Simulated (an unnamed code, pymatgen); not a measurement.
# What does InH2O2 look like in a diffractometer?

```cif
data_sample
_cell_length_a 3.74481
_cell_length_b 3.74481
_cell_length_c 5.13907
_cell_angle_alpha 90.0000
_cell_angle_beta 90.0000
_cell_angle_gamma 120.0000
_space_group_name_H-M_alt 'P-3m1'
_space_group_IT_number 164
loop_
_space_group_symop_operation_xyz
  'x,y,z'
  '-x,-y,-z'
  '-y,x-y,z'
  'y,-x+y,-z'
  '-x+y,-x,z'
  'x-y,x,-z'
  'y,x,-z'
  '-y,-x,z'
  'x-y,-y,-z'
  '-x+y,y,z'
  '-x,-x+y,-z'
  'x,x-y,z'
loop_
_atom_site_label
_atom_site_type_symbol
_atom_site_fract_x
_atom_site_fract_y
_atom_site_fract_z
_atom_site_occupancy
  In1 In 0.000000 0.000000 0.000000 1
  O1 O 0.666667 0.333333 0.78819 1
  H1 H 0.666667 0.333333 0.59709 1
```

A made-up structure: cell and coordinates come from a PBE relaxation of a made-up starting structure.

Predict the lines for Cu Kα (mean) X-rays, λ = 1.54184 Å, 10° to 90° (lines of intensity 2 or more), with isotropic B of 0.53 Å² (In), 0.68 Å² (O) and 0.96 Å² (H).

```
2θ (°)   d (Å)      I  hkl
17.255  5.1391   88.2  001
27.503  3.2431   54.1  100
32.650  2.7426  100.0  011
34.918  2.5695    7.8  002
45.012  2.0140   47.7  102
48.627  1.8724   24.2  110
51.979  1.7593   26.5  111
53.492  1.7130    2.6  003
56.774  1.6216    7.0  200
59.805  1.5464   15.2  201
61.189  1.5147   16.5  103
61.254  1.5133    9.1  112
68.413  1.3713   11.7  202
75.173  1.2639    5.5  113
77.942  1.2258    5.2  210
80.394  1.1945    5.5  104
80.566  1.1923   11.7  121
81.785  1.1776    6.5  203
88.345  1.1063   11.0  212
```

The strongest lines are 011 at 32.65°, 001 at 17.25° and 100 at 27.50°. Calculated with pymatgen: kinematic powder X-ray diffraction, neutral independent atoms without anomalous dispersion, Lorentz-polarisation factor of an unpolarised beam without monochromator. In this Laue class inequivalent planes fall at the same angle; a line is named by one strong member, which may differ between radiations.

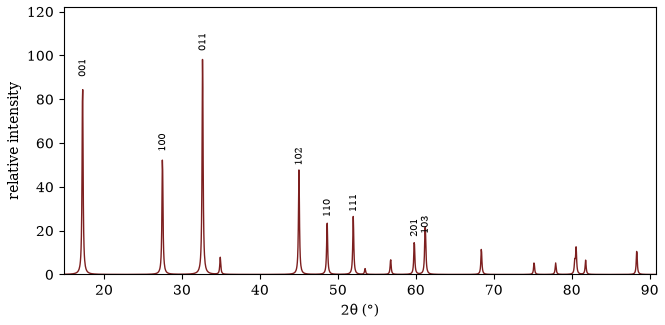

The lines, drawn with a common width; the strongest carry their indices.

Predict the lines for neutrons of λ = 2.52 Å (absorption by In left out), 5° to 120° (lines of intensity 1 or more), with isotropic B of 0.94 Å² (In), 1.48 Å² (O) and 2.62 Å² (H).

```
 2θ (°)   d (Å)      I  hkl
 28.385  5.1391   78.0  001
 45.725  3.2431    2.1  100
 54.698  2.7426   31.2  101
 58.729  2.5695    8.9  002
 77.455  2.0140  100.0  012
 84.587  1.8724   16.3  110
 91.484  1.7593   58.8  111
 94.706  1.7130    1.6  003
109.135  1.5464   13.5  201
112.578  1.5147   80.0  103
112.742  1.5133   21.6  112
```

The strongest lines are 012 at 77.45°, 103 at 112.58° and 001 at 28.39°. These are simulated lines (pymatgen; kinematic powder neutron diffraction, constant wavelength, bound coherent scattering lengths of natural elements, Lorentz factor 1/(sin² θ cos θ), nuclear scattering alone). In this Laue class inequivalent planes fall at the same angle; a line is named by one strong member, which may differ between radiations.

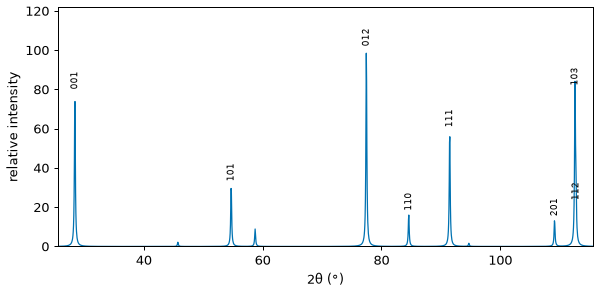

The lines, drawn with a common width; the strongest carry their indices.

Scattering powers: In Z = 49, b = 4.065 fm, O Z = 8, b = 5.803 fm and H Z = 1, b = -3.739 fm. H scatters neutrons with a negative length.

Natural In absorbs thermal neutrons strongly, which the calculation leaves out; a real measurement needs a thin or isotope-enriched sample.

Natural hydrogen adds a large incoherent background, which is why such samples are usually deuterated.

Wall times of the underlying runs (InH2O2), all on 4 threads of Arm Neoverse V2, shared host:

| program | run | level | atoms | k-mesh | cutoff | wall time |
| --- | --- | --- | --- | --- | --- | --- |
| pymatgen | X-ray powder pattern | – | – | – | – | 1.2 s |
| pymatgen | neutron powder pattern | – | – | – | – | 1.2 s |
| unnamed code | cell relaxation | PBE | 5 | 9×9×6 | 420 eV | 8.9 s |

[Logs are printed without paths, hosts, clocks, repeated set-up lines and the standing remarks that a program may print on its own settings, such as how far it seeks lower states.]

[A formula made up here can match a known compound.]
